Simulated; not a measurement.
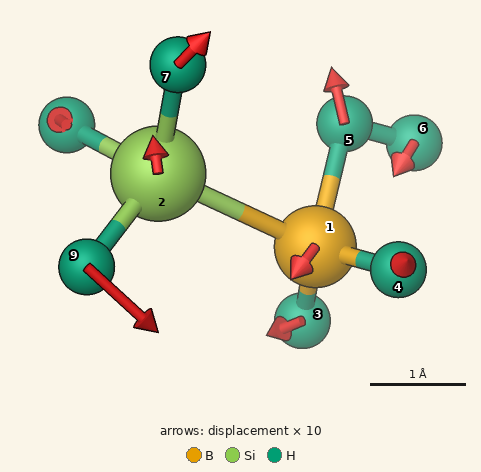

A constrained relaxation of BSiH₇. The starting structure is drawn; red arrows show the displacements, 10 times their true length. The two geometries are superimposed by the best rigid fit.

Style: ball-and-stick. Shown at a tilt.

The reaction that was planned forms B1–H6, Si2–H5 and breaks B1–Si2, H5–H6 (atoms numbered from 1 in input order).

These are results of RKS PBE0-D4/def2-SVP, not measurements.

Input file:
```yaml
crystal:
  periodic: [false, false, false]
  atoms:
    - {symbol: B, position_ang: [-0.791600, 0.034500, -0.441600]}
    - {symbol: Si, position_ang: [0.843700, -0.611300, 0.465300]}
    - {symbol: H, position_ang: [-1.808800, -0.120200, 0.131700]}
    - {symbol: H, position_ang: [-0.850700, -0.115300, -1.608500]}
    - {symbol: H, position_ang: [-0.361800, 1.413100, -0.213300]}
    - {symbol: H, position_ang: [-1.038300, 1.842900, -0.550800]}
    - {symbol: H, position_ang: [2.111500, -0.180700, -0.154800]}
    - {symbol: H, position_ang: [0.981300, -0.184700, 1.871000]}
    - {symbol: H, position_ang: [0.914900, -2.078300, 0.501000]}
basis:
  gaussian: {orbitals: def2-SVP}
hamiltonian: {xc: pbe0, dispersion: d4}
relax: {f_tol: 0.04, max_steps: 150, escape_saddle: false, constraints: [{distance: [0, 5]}, {distance: [1, 4]}, {distance: [0, 1]}, {distance: [4, 5]}]}
```

Run as
```bash
dft run in.yaml --threads 2 --pin off --events-out ev --progress --plain --max-ram 4352MiB
```

Question: Atoms of which element are displaced furthest, and by how much?

Answer: Hydrogen: up to 0.11 Å, against 0.05 Å for boron.

Question: What happened in the run?

Answer: After 3 accepted moves (4 points after the start) the energy has fallen by 11.6 kJ/mol. Largest force component left free by the constraints: 0.83 eV/Å at the start, 0.013 eV/Å at the end. The line search rejected the trial step at point 3 of the run, counted from 0. H9 moves most after the best rigid fit: 0.11 Å. By element the largest moves are H 0.11 Å, B 0.05 Å, Si 0.04 Å. Some distances before and after: B1–H5 1.462 → 1.567 Å, B1–H3 1.178 → 1.210 Å, Si2–H9 1.469 → 1.500 Å, Si2–H7 1.476 → 1.498 Å. Among the angles between lasting bonds that change: B1–Si2–H9 112.2° → 104.4°, H3–B1–H4 115.0° → 118.7°, H7–Si2–H8 103.6° → 107.3°. Cost: 3.7 s on 2 threads of Intel Xeon 6975P-C, on a shared host.
